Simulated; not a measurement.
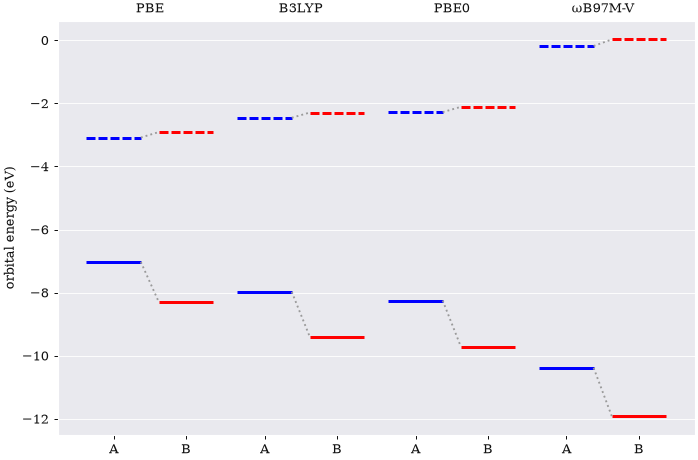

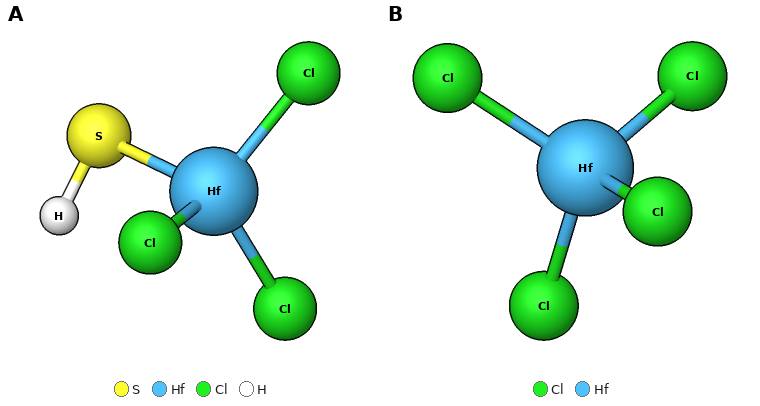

One change: A, HfHSCl₃ (SMILES [SH][Hf]([Cl])([Cl])[Cl]), becomes B, HfCl₄ (SMILES [Cl][Hf]([Cl])([Cl])[Cl]). SH on Hf is replaced by Cl. HOMO (solid) and LUMO (dashed) computed in def2-TZVPP at PBE0-D4/def2-TZVP geometries, both minima by their frequencies, gas phase. Empty levels above zero depend strongly on the basis.

Q: What does the change do to HOMO and LUMO?

A: PBE: the HOMO falls by 1.28 eV, the LUMO rises by 0.17 eV, and the separation goes from 3.94 to 5.40 eV. B3LYP: the HOMO falls by 1.43 eV, the LUMO rises by 0.17 eV, and the separation goes from 5.52 to 7.12 eV. PBE0: the HOMO falls by 1.46 eV, the LUMO rises by 0.17 eV, and the separation goes from 5.97 to 7.60 eV. ωB97M-V: the HOMO falls by 1.53 eV, the LUMO rises by 0.21 eV, and the separation goes from 10.20 to 11.94 eV.

Q: Do the functionals agree on the effect?

A: They agree on the direction for both levels; the HOMO shift lies between −1.53 and −1.28 eV and the LUMO shift between 0.17 and 0.21 eV, while the separations themselves differ by up to 6.5 eV between functionals.

Known limits of this run: core potentials past krypton; spin-orbit coupling is left out, and with Hf it can shift these values.
